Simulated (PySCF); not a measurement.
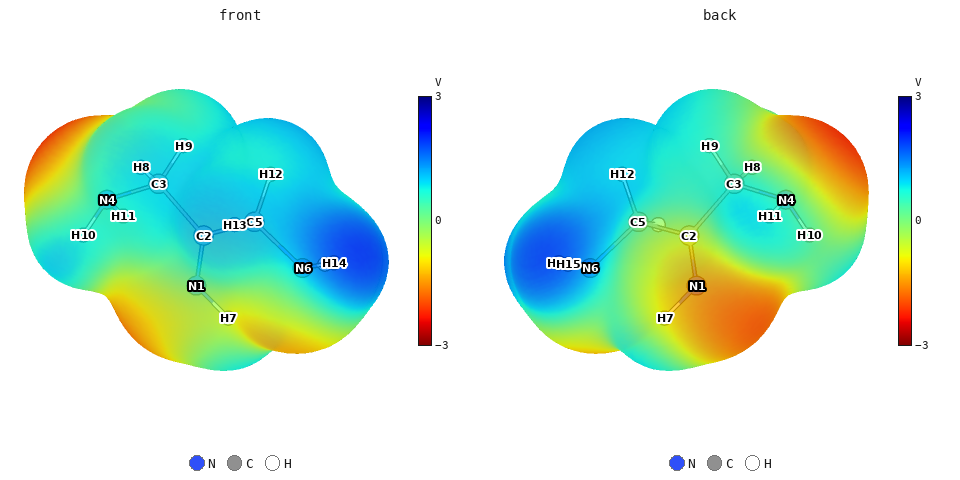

*C$_{3}$H$_{9}$N$_{3}$. The electrostatic potential painted on the density surface at 0.002 e/bohr³, seen from the front and from behind; the colour scale runs from red (negative) to blue (positive).*

Geometry: GFN2-xTB.

Method: PySCF, wB97X-D/def2-SVPD, SCF density, in a benzene solvent model.

```yaml
atoms:
  - { symbol: N, position_ang: [0.3275, 0.1723, -1.4396] }
  - { symbol: C, position_ang: [0.1063, 0.0956, -0.2051] }
  - { symbol: C, position_ang: [1.2683, 0.2245, 0.7535] }
  - { symbol: N, position_ang: [2.5361, 0.5545, 0.1374] }
  - { symbol: C, position_ang: [-1.2554, -0.1121, 0.4295] }
  - { symbol: N, position_ang: [-2.2107, -0.5575, -0.5712] }
  - { symbol: H, position_ang: [-0.5097, 0.0851, -2.0135] }
  - { symbol: H, position_ang: [1.0298, 0.9922, 1.4976] }
  - { symbol: H, position_ang: [1.3850, -0.7248, 1.2893] }
  - { symbol: H, position_ang: [2.4434, 1.4349, -0.3602] }
  - { symbol: H, position_ang: [2.7484, -0.1439, -0.5687] }
  - { symbol: H, position_ang: [-1.1525, -0.7945, 1.2906] }
  - { symbol: H, position_ang: [-1.5939, 0.8559, 0.8146] }
  - { symbol: H, position_ang: [-3.1487, -0.5799, -0.1893] }
  - { symbol: H, position_ang: [-1.9786, -1.4942, -0.8866] }
```

### Describe the electrostatic potential map.

The most negative region (about −2.1 V, or −48 kcal/mol for a unit charge) lies over N4, the most positive (about +1.9 V, or +44 kcal/mol for a unit charge) over H14. N4 is a likely acceptor of a hydrogen bond.

### What dipole moment does the calculation give?

Its dipole moment is 4.07 D.

Time and hardware: the TDDFT wB97X-D/def2-SVPD run behind this (15 atoms in its input) needed 31 s on one thread of Arm Neoverse V1, with a peak memory of 0.91 GiB. The host was shared, so the time is rough.
